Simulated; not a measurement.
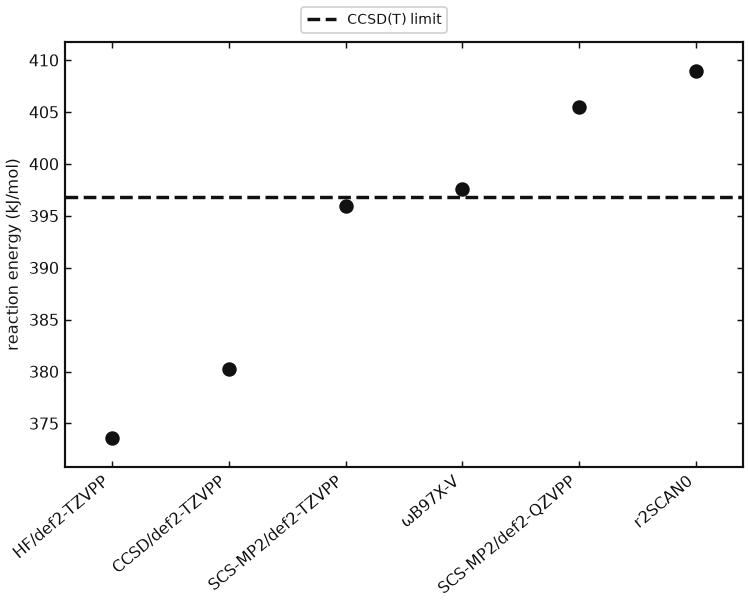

Electronic reaction energy of CH₄F₂Si (FC[SiH2]F) → CH₂F₂ (FCF) + SiH₂ ([SiH2]) [singlet] (SMILES in brackets) at several levels (functionals in def2-TZVPP unless a basis is named), isolated molecules at PBE0-D4 triple-zeta geometries, minima by their frequencies, no zero-point or thermal terms. The line is frozen-core CCSD(T) at the basis limit (MP2 extrapolated from triple and quadruple zeta, plus CCSD(T) less MP2 in a smaller set). No dispersion term is added to r2SCAN0. The distance of CCSD/def2-TZVPP, SCS-MP2/def2-TZVPP and SCS-MP2/def2-QZVPP to the limit includes basis error. The limit lies 14.3 kJ/mol from CCSD(T)/def2-TZVPP, so the line itself is uncertain by a part of that.

Question: Which level comes closest to the line (CCSD(T) limit), and which misses most?

Answer: Closest ωB97X-V (397.6 kJ/mol), against 396.9 kJ/mol; farthest HF/def2-TZVPP (373.6 kJ/mol).

Question: Give the values.

Answer:
```tsv
level	kJ/mol	less CCSD(T) limit
HF/def2-TZVPP	373.6	−23.3
CCSD/def2-TZVPP	380.2	−16.6
SCS-MP2/def2-TZVPP	395.9	−0.9
ωB97X-V	397.6	0.7
SCS-MP2/def2-QZVPP	405.5	8.6
r2SCAN0	408.9	12.0
CCSD(T) limit	396.9	0.0
```

Note: one conformer of each flexible molecule.
